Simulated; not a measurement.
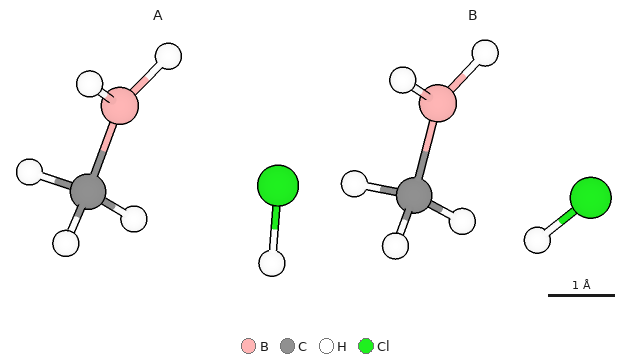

Two geometries of CH6BCl, drawn at one scale. One is the start of a relaxation, the other its converged end. Style: ball-and-stick. Shown at a tilt.

The calculation used RKS B3LYP/6-31G* in the program. (no spin polarisation; force threshold 0.03 eV/Å; at most 50 steps)

> Which geometry has the lower energy?

Structure A is the relaxed one. The run was meant to prepare an end point of a later path (reaction) calculation, from a guessed geometry; whether the relaxed structure still is that end point isn't judged here. Over 10 geometry steps the energy falls by 0.093 eV. The largest force component goes from 0.94 to 0.03 eV/Å. The largest move after the best rigid fit is that of an H atom, 0.94 Å. By element the largest moves are H 0.94 Å, Cl 0.21 Å, C 0.21 Å, B 0.07 Å. Among the contacts that change: Cl–H 1.336 → 1.290 Å, B–C 1.588 → 1.565 Å.

Limits of the set-up: the start holds two separate molecules, 2.2 Å apart at their closest, whose relative position is a soft coordinate and is computed without a dispersion correction.

Cost: the B3LYP/6-31G* relaxation behind this (9 atoms in its input) took 43 s on one thread of Intel Xeon Platinum 8375C (Ice Lake), with a peak memory of 0.15 GiB. The host was shared, so the time is rough. The program was a development build.
